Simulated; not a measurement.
# C3H2F4 (2,3,3,3-tetrafluoropropene), step by step

We compute a series of 10 runs (HF/STO-3G, UHF/STO-3G, HF/3-21G, UHF/3-21G, HF/6-31G*) of C3H2F4. 

The calculation is run with an electronic-structure code.

## Step 1: The molecule

C3H2F4 has 9 atoms, charge 0, and is taken as a singlet. SMILES: `C=C(F)C(F)(F)F`. The shape is that of a PBE0-D4/def2-TZVP optimisation. The run starts from this shape.

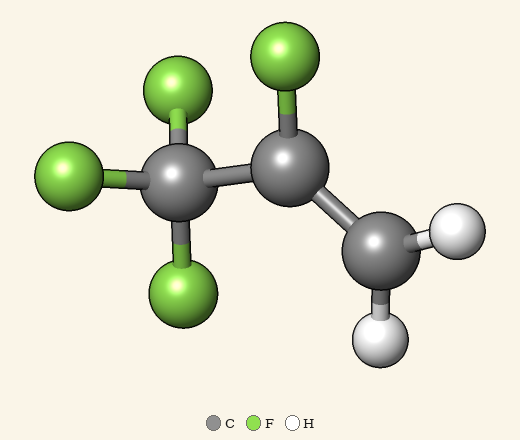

The structure, seen from a chosen angle (carbon grey, fluorine green, hydrogen white).

## Step 2: A geometry optimisation at HF/STO-3G (paw set gaussian, start density atoms) (run 1)

The input, run.yaml:

```yaml
crystal:
  periodic: [false, false, false]
  atoms:
    - {symbol: C, position_ang: [0.141300, -0.942200, 1.073600]}
    - {symbol: C, position_ang: [-0.034700, -0.525700, -0.161700]}
    - {symbol: F, position_ang: [-0.225800, -1.353100, -1.186000]}
    - {symbol: C, position_ang: [-0.050500, 0.909300, -0.615200]}
    - {symbol: F, position_ang: [-1.218900, 1.216800, -1.184200]}
    - {symbol: F, position_ang: [0.143300, 1.739700, 0.407600]}
    - {symbol: F, position_ang: [0.905600, 1.134000, -1.519800]}
    - {symbol: H, position_ang: [0.136100, -1.999400, 1.302000]}
    - {symbol: H, position_ang: [0.292200, -0.225700, 1.866800]}
basis:
  gaussian: {orbitals: STO-3G}
relax: {f_tol: 0.002}
output: {orbitals: {seedname: orbitals}}
hamiltonian: {xc: hf}
```

Launch:

```console
$ dft run run.yaml --threads 1 --pin off --max-ram 3480MiB --events-out events.jsonl --progress --plain --runs-dir runs
```

The program printed, cut to the lines that bear on the results:

```text
Warning: RAYON_NUM_THREADS=1 ignored (pool sized by the plan → 1); use --threads N
[...]
Functional definition: HF
  name "HF"
[...]
579 factors; integrals over basis functions are off by at most 1.5e-5 eV
[...]
mean field -13755.01124056 eV, -505.4873396091 hartree, gradient 7.9e-5 eV, S^2 0.000000; 0 other end points of the search recorded, 0 dependent functions left out
[...]
reference -13755.01124056 eV, -505.4873396091 hartree; 28, 28 occupied and 9, 9 virtual orbitals, 579 factors
relax step   1: F+E_penalty+E_count = -13755.01124056 eV  Δ(F+E_penalty+E_count) = +0.000e0 eV  max|allowed force component| = 2.504e0 eV/Å  Δτ_max = 0.0000 Å  (24 SCF iters, accepted)
[...]
relax step   7: F+E_penalty+E_count = -13755.29549675 eV  Δ(F+E_penalty+E_count) = -2.545e-5 eV  max|allowed force component| = 5.425e-3 eV/Å  Δτ_max = 0.0017 Å  (26 SCF iters, accepted)
[...]
relax step   8: F+E_penalty+E_count = -13755.29549740 eV  Δ(F+E_penalty+E_count) = -6.491e-7 eV  max|allowed force component| = 7.682e-4 eV/Å  Δτ_max = 0.0003 Å  (26 SCF iters, accepted)
579 factors; integrals over basis functions are off by at most 1.7e-5 eV
mean field -13755.29549740 eV, -505.4977858552 hartree, gradient 1.8e-5 eV, S^2 0.000000; 1 other end points of the search recorded, 0 dependent functions left out
[...]
reference -13755.29549740 eV, -505.4977858552 hartree; 28, 28 occupied and 9, 9 virtual orbitals, 579 factors
Total energy: -13755.29549740 eV, -505.4977858552 hartree
Atom 0 at     0.140104    -0.950145     1.067624 Å, force     0.000677     0.000768    -0.000033 eV/Å
Atom 1 at    -0.039250    -0.575440    -0.177503 Å, force    -0.000722     0.000338     0.000182 eV/Å
Atom 2 at    -0.232070    -1.440341    -1.202898 Å, force     0.000020    -0.000051    -0.000047 eV/Å
Atom 3 at    -0.050607     0.930511    -0.620559 Å, force     0.000136    -0.000097    -0.000322 eV/Å
Atom 4 at    -1.252915     1.265611    -1.196080 Å, force     0.000009    -0.000058     0.000075 eV/Å
Atom 5 at     0.151390     1.754511     0.456832 Å, force    -0.000081    -0.000116     0.000165 eV/Å
Atom 6 at     0.938270     1.180395    -1.541806 Å, force     0.000213    -0.000021    -0.000054 eV/Å
Atom 7 at     0.144042    -1.993364     1.350234 Å, force     0.000020    -0.000593     0.000110 eV/Å
Atom 8 at     0.289635    -0.218039     1.847257 Å, force    -0.000273    -0.000170    -0.000076 eV/Å
Dipole moment:     0.033317    -0.140429     0.248426 e Å
```

Run time: 9.3 s. Hardware: 1 thread of Arm Neoverse V1, shared host; peak memory 0.091 GiB.

Step by step:

```tsv
step	energy from the first frame kept (eV)	largest force (eV/Å)
1	0.0000	2.8920
2	-0.2702	0.5048
3	-0.2833	0.1021
4	-0.2841	0.0409
5	-0.2842	0.0351
6	-0.2842	0.0202
7	-0.2843	0.0055
8	-0.2843	0.0010
```

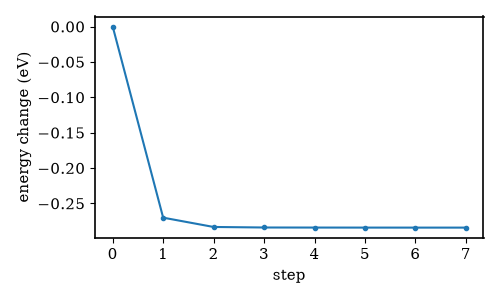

Energy along the run.

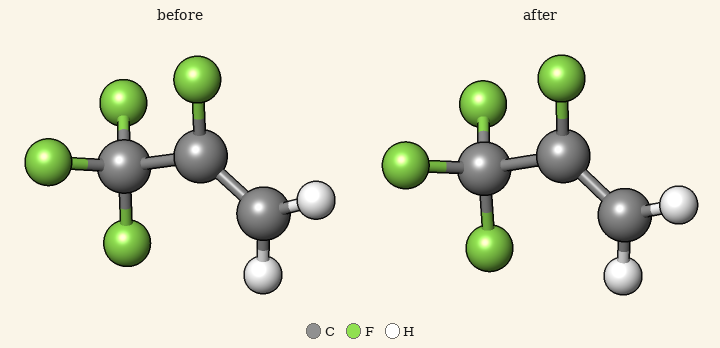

Before and after, at one scale.

After the run. Bond lengths: C1–C2 1.313 Å, C2–F3 1.355 Å, C2–C4 1.570 Å, C4–F5 1.374 Å, C4–F6 1.371 Å, C4–F7 1.374 Å, C1–H8 1.081 Å, C1–H9 1.080 Å. Some angles: C1–C2–F3 123.7°, C1–C2–C4 122.9°, F3–C2–C4 113.4°, C2–C4–F5 111.0°, C2–C4–F6 110.7°, C2–C4–F7 111.0°, F5–C4–F6 108.1°, F5–C4–F7 107.7°, F6–C4–F7 108.1°, C2–C1–H8 121.6°.

## Step 3: Vibrational wavenumbers at HF/STO-3G (paw set gaussian, start density atoms) (run 2)

The input, run.yaml:

```yaml
crystal:
  periodic: [false, false, false]
  atoms:
    - {symbol: C, position_ang: [0.140104, -0.950145, 1.067624]}
    - {symbol: C, position_ang: [-0.039250, -0.575440, -0.177503]}
    - {symbol: F, position_ang: [-0.232070, -1.440341, -1.202898]}
    - {symbol: C, position_ang: [-0.050607, 0.930511, -0.620559]}
    - {symbol: F, position_ang: [-1.252915, 1.265611, -1.196080]}
    - {symbol: F, position_ang: [0.151390, 1.754511, 0.456832]}
    - {symbol: F, position_ang: [0.938270, 1.180395, -1.541806]}
    - {symbol: H, position_ang: [0.144042, -1.993364, 1.350234]}
    - {symbol: H, position_ang: [0.289635, -0.218039, 1.847257]}
basis:
  gaussian:
    orbitals: STO-3G
phonons:
  temperatures: {t_min: 298.15, t_max: 298.15, t_step: 1}
hamiltonian:
  xc: hf
```

Launch:

```console
$ dft run run.yaml --threads 1 --pin off --max-ram 3480MiB --events-out events.jsonl --progress --plain --runs-dir runs
```

The program printed, cut to the lines that bear on the results:

```text
Warning: RAYON_NUM_THREADS=1 ignored (pool sized by the plan → 1); use --threads N
Functional definition: HF
  name "HF"
[...]
575 factors; integrals over basis functions are off by at most 1.6e-5 eV
[...]
mean field -13755.29547573 eV, -505.4977850588 hartree, gradient 1.2e-5 eV, S^2 0.000000; 0 other end points of the search recorded, 0 dependent functions left out
[...]
reference -13755.29547573 eV, -505.4977850588 hartree; 28, 28 occupied and 9, 9 virtual orbitals, 575 factors
[...]
575 factors; integrals over basis functions are off by at most 1.6e-5 eV
[...]
mean field -13755.29542552 eV, -505.4977832137 hartree, gradient 1.2e-6 eV, S^2 0.000000; 0 other end points of the search recorded, 0 dependent functions left out
[...]
reference -13755.29542552 eV, -505.4977832137 hartree; 28, 28 occupied and 9, 9 virtual orbitals, 575 factors
[...]
575 factors; integrals over basis functions are off by at most 1.6e-5 eV
[...]
Atom 1 at    -0.039250    -0.575440    -0.177503 Å, force    -0.000722     0.000362     0.000132 eV/Å
Atom 2 at    -0.232070    -1.440341    -1.202898 Å, force     0.000012    -0.000109    -0.000082 eV/Å
Atom 3 at    -0.050607     0.930511    -0.620559 Å, force     0.000115    -0.000147    -0.000321 eV/Å
Atom 4 at    -1.252915     1.265611    -1.196080 Å, force    -0.000010    -0.000037     0.000087 eV/Å
Atom 5 at     0.151390     1.754511     0.456832 Å, force    -0.000073    -0.000059     0.000176 eV/Å
Atom 6 at     0.938270     1.180395    -1.541806 Å, force     0.000246    -0.000001    -0.000054 eV/Å
Atom 7 at     0.144042    -1.993364     1.350234 Å, force     0.000020    -0.000578     0.000104 eV/Å
Atom 8 at     0.289635    -0.218039     1.847257 Å, force    -0.000276    -0.000189    -0.000098 eV/Å
Dipole moment:     0.033318    -0.140429     0.248426 e Å
Vibrations: 27.77 214.19 233.31 360.69 413.75 486.04 577.03 618.53 726.02 849.20 878.88 1109.52 1117.96 1309.07 1499.04 1514.07 1571.20 1670.34 2063.77 3667.68 3829.58 cm⁻¹, zero-point energy 1.533538 eV
```

Wall time 44 s (1 thread of Arm Neoverse V1, shared host); peak memory 0.09 GiB.

Runs 3 to 8 aren't shown in full; the table further down has their settings and results.

## Step 4: A geometry optimisation at HF/6-31G(d) (Cartesian functions, paw set gaussian, start density atoms) (run 9)

The input, molecule.yaml:

```yaml
crystal:
  periodic: [false, false, false]
  atoms:
    - {symbol: C, position_ang: [0.141300, -0.942200, 1.073600]}
    - {symbol: C, position_ang: [-0.034700, -0.525700, -0.161700]}
    - {symbol: F, position_ang: [-0.225800, -1.353100, -1.186000]}
    - {symbol: C, position_ang: [-0.050500, 0.909300, -0.615200]}
    - {symbol: F, position_ang: [-1.218900, 1.216800, -1.184200]}
    - {symbol: F, position_ang: [0.143300, 1.739700, 0.407600]}
    - {symbol: F, position_ang: [0.905600, 1.134000, -1.519800]}
    - {symbol: H, position_ang: [0.136100, -1.999400, 1.302000]}
    - {symbol: H, position_ang: [0.292200, -0.225700, 1.866800]}
basis:
  gaussian:
    orbitals: "6-31G*"
relax:
  f_tol: 0.002
total_charge: 0
hamiltonian:
  xc: hf
output:
  orbitals: {seedname: orbitals}
```

Launch:

```console
$ dft run molecule.yaml --threads 1 --pin off --max-ram 3480MiB --events-out events.jsonl --progress --plain --runs-dir runs
```

The program printed, cut to the lines that bear on the results:

```text
Warning: RAYON_NUM_THREADS=1 ignored (pool sized by the plan → 1); use --threads N
[...]
Functional definition: HF
  name "HF"
[...]
1106 factors; integrals over basis functions are off by at most 4.4e-4 eV
[...]
mean field -13945.83825779 eV, -512.5001031453 hartree, gradient 2.7e-5 eV, S^2 0.000000; 0 other end points of the search recorded, 0 dependent functions left out
[...]
reference -13945.83825779 eV, -512.5001031453 hartree; 28, 28 occupied and 81, 81 virtual orbitals, 1106 factors
relax step   1: F+E_penalty+E_count = -13945.83825779 eV  Δ(F+E_penalty+E_count) = +0.000e0 eV  max|allowed force component| = 8.305e-1 eV/Å  Δτ_max = 0.0000 Å  (33 SCF iters, accepted)
[...]
relax step   5: F+E_penalty+E_count = -13945.86874454 eV  Δ(F+E_penalty+E_count) = -6.551e-6 eV  max|allowed force component| = 1.749e-2 eV/Å  Δτ_max = 0.0026 Å  (25 SCF iters, accepted)
[...]
Total energy: -13945.86874990 eV, -512.5012237095 hartree
Atom 0 at     0.141354    -0.937877     1.069788 Å, force    -0.000170     0.000068    -0.001964 eV/Å
Atom 1 at    -0.033982    -0.518692    -0.154875 Å, force    -0.000601     0.001309    -0.000986 eV/Å
Atom 2 at    -0.225888    -1.337569    -1.178482 Å, force     0.000222    -0.000785     0.000731 eV/Å
Atom 3 at    -0.050652     0.908553    -0.614893 Å, force     0.000147    -0.000751     0.000753 eV/Å
Atom 4 at    -1.204958     1.205604    -1.179966 Å, force     0.000211    -0.000012     0.000056 eV/Å
Atom 5 at     0.139152     1.737366     0.391748 Å, force     0.000018     0.000287    -0.000058 eV/Å
Atom 6 at     0.895081     1.124055    -1.508820 Å, force    -0.000036     0.000372    -0.000023 eV/Å
Atom 7 at     0.135324    -1.987620     1.291075 Å, force     0.000036    -0.000094     0.000962 eV/Å
Atom 8 at     0.293169    -0.240121     1.867526 Å, force     0.000174    -0.000393     0.000529 eV/Å
Dipole moment:     0.058201    -0.199150     0.421324 e Å
```

It took 21 s on 1 thread of Arm Neoverse V1, shared host; peak memory 0.22 GiB.

Steps, from the record of the run:

```tsv
step	energy from the first frame kept (eV)	largest force (eV/Å)
1	0.0000	0.9351
2	-0.0276	0.3204
3	-0.0304	0.0219
4	-0.0305	0.0078
5	-0.0305	0.0176
6	-0.0305	0.0020
```

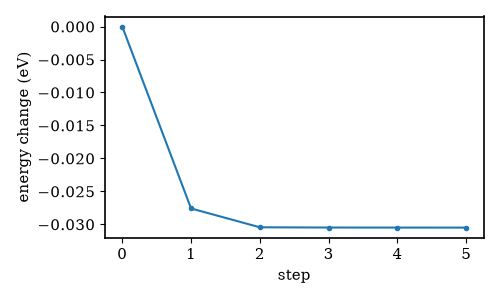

Energy along the run.

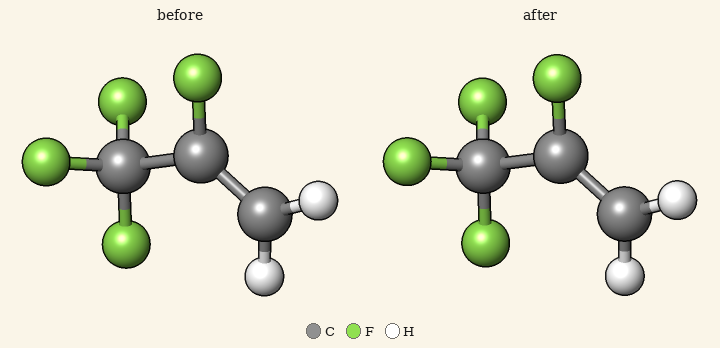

Before and after, at one scale.

After the run. Bond lengths: C1–C2 1.306 Å, C2–F3 1.325 Å, C2–C4 1.500 Å, C4–F5 1.319 Å, C4–F6 1.318 Å, C4–F7 1.319 Å, C1–H8 1.073 Å, C1–H9 1.071 Å. Some angles: C1–C2–F3 123.1°, C1–C2–C4 126.5°, F3–C2–C4 110.5°, C2–C4–F5 110.8°, C2–C4–F6 111.3°, C2–C4–F7 110.8°, F5–C4–F6 108.2°, F5–C4–F7 107.5°, F6–C4–F7 108.2°, C2–C1–H8 120.4°.

## Step 5: The harmonic vibrations at HF/6-31G(d) (Cartesian functions, paw set gaussian, start density atoms) (run 10)

The input, molecule.yaml:

```yaml
crystal:
  periodic: [false, false, false]
  atoms:
    - symbol: C
      position_ang: [0.141354, -0.937877, 1.069788]
    - symbol: C
      position_ang: [-0.033982, -0.518692, -0.154875]
    - symbol: F
      position_ang: [-0.225888, -1.337569, -1.178482]
    - symbol: C
      position_ang: [-0.050652, 0.908553, -0.614893]
    - symbol: F
      position_ang: [-1.204958, 1.205604, -1.179966]
    - symbol: F
      position_ang: [0.139152, 1.737366, 0.391748]
    - symbol: F
      position_ang: [0.895081, 1.124055, -1.508820]
    - symbol: H
      position_ang: [0.135324, -1.987620, 1.291075]
    - symbol: H
      position_ang: [0.293169, -0.240121, 1.867526]
basis:
  gaussian:
    orbitals: "6-31G*"
hamiltonian:
  xc: hf
phonons:
  temperatures: {t_min: 298.15, t_max: 298.15, t_step: 1}
```

Launch:

```console
$ dft run molecule.yaml --threads 1 --pin off --max-ram 3480MiB --events-out events.jsonl --progress --plain --runs-dir runs
```

The program printed, cut to the lines that bear on the results:

```text
Warning: RAYON_NUM_THREADS=1 ignored (pool sized by the plan → 1); use --threads N
Functional definition: HF
  name "HF"
[...]
1105 factors; integrals over basis functions are off by at most 4.2e-4 eV
[...]
mean field -13945.86874877 eV, -512.5012236680 hartree, gradient 2.5e-5 eV, S^2 0.000000; 0 other end points of the search recorded, 0 dependent functions left out
[...]
reference -13945.86874877 eV, -512.5012236680 hartree; 28, 28 occupied and 81, 81 virtual orbitals, 1105 factors
[...]
1105 factors; integrals over basis functions are off by at most 4.2e-4 eV
[...]
mean field -13945.86870084 eV, -512.5012219064 hartree, gradient 1.8e-6 eV, S^2 0.000000; 0 other end points of the search recorded, 0 dependent functions left out
[...]
reference -13945.86870084 eV, -512.5012219064 hartree; 28, 28 occupied and 81, 81 virtual orbitals, 1105 factors
[...]
Atom 1 at    -0.033982    -0.518692    -0.154875 Å, force    -0.000609     0.001281    -0.001009 eV/Å
Atom 2 at    -0.225888    -1.337569    -1.178482 Å, force     0.000229    -0.000762     0.000760 eV/Å
Atom 3 at    -0.050652     0.908553    -0.614893 Å, force     0.000125    -0.000768     0.000743 eV/Å
Atom 4 at    -1.204958     1.205604    -1.179966 Å, force     0.000230    -0.000013     0.000067 eV/Å
Atom 5 at     0.139152     1.737366     0.391748 Å, force     0.000021     0.000300    -0.000060 eV/Å
Atom 6 at     0.895081     1.124055    -1.508820 Å, force    -0.000034     0.000379    -0.000020 eV/Å
Atom 7 at     0.135324    -1.987620     1.291075 Å, force     0.000038    -0.000105     0.000968 eV/Å
Atom 8 at     0.293169    -0.240121     1.867526 Å, force     0.000179    -0.000385     0.000546 eV/Å
Dipole moment:     0.058201    -0.199149     0.421325 e Å
Vibrations: 72.77 249.61 254.72 392.97 456.40 543.16 626.73 669.07 749.89 831.86 870.22 1054.06 1073.05 1288.18 1373.11 1400.53 1535.71 1576.21 1942.57 3381.54 3477.80 cm⁻¹, zero-point energy 1.476660 eV
```

Run time: 2.2 min. Hardware: 1 thread of Arm Neoverse V1, shared host; peak memory 0.22 GiB.

## Step 6: All runs side by side

```tsv
run	level	task	walk f tol	partner	energy (Eh)	dipole moment (D)	wall time
1	HF/STO-3G (paw set gaussian, start density atoms)	optimise	0.002	base	-505.497786	1.38	9.3 s
2	HF/STO-3G (paw set gaussian, start density atoms)	frequencies	–	base	-505.497785	1.38	44 s
3	UHF/STO-3G (paw set gaussian, start density atoms)	energy	–	cation	-505.198613	–	0.99 s
4	UHF/STO-3G (paw set gaussian, start density atoms)	optimise	–	cation	-505.226092	–	11 s
5	HF/3-21G (paw set gaussian, start density atoms)	optimise	0.002	base	-509.726462	2.89	8.7 s
6	HF/3-21G (paw set gaussian, start density atoms)	frequencies	–	base	-509.726464	2.89	48 s
7	UHF/3-21G (paw set gaussian, start density atoms)	energy	–	cation	-509.335176	–	1.1 s
8	UHF/3-21G (paw set gaussian, start density atoms)	optimise	–	cation	-509.352659	–	13 s
9	HF/6-31G* (Cartesian functions, paw set gaussian, start density atoms)	optimise	0.002	base	-512.501224	2.26	21 s
10	HF/6-31G* (Cartesian functions, paw set gaussian, start density atoms)	frequencies	–	base	-512.501224	2.26	2.2 min
```

## Step 7: Summary of results

```
                                                                          quantity          value
                                                   run 10, HF/6-31G*: total energy  -512.50122 Eh
                                                  run 10, HF/6-31G*: dipole moment         2.26 D
                                       run 10, HF/6-31G*: largest force on an atom     0.002 eV/Å
                                     run 10, HF/6-31G*: lowest harmonic wavenumber        73 cm⁻¹
                                    run 10, HF/6-31G*: highest harmonic wavenumber      3478 cm⁻¹
                                              run 10, HF/6-31G*: zero-point energy   142.5 kJ/mol
                     vertical ionisation energy (to the doublet cation), HF/STO-3G       8.141 eV
                      vertical ionisation energy (to the doublet cation), HF/3-21G      10.647 eV
adiabatic ionisation energy (to the doublet cation, no zero-point term), HF/STO-3G       7.393 eV
 adiabatic ionisation energy (to the doublet cation, no zero-point term), HF/3-21G      10.172 eV
```

What this shows: At HF/STO-3G: the vertical ionisation energy comes to 8.14 eV (785 kJ/mol). In a minimal basis such a difference can be off by several eV, whatever the method. At HF/3-21G: removing an electron at fixed nuclei costs 10.65 eV (1027 kJ/mol). At HF/STO-3G: the adiabatic ionisation energy (to the doublet cation, no zero-point term) is 7.39 eV (170 kcal/mol). At HF/3-21G: the adiabatic ionisation energy (to the doublet cation, no zero-point term) is 10.17 eV (235 kcal/mol). In runs 1, 2, 3, 4 the basis is minimal, so the values are rough. All runs together took 4.8 min, the longest 2.2 min.
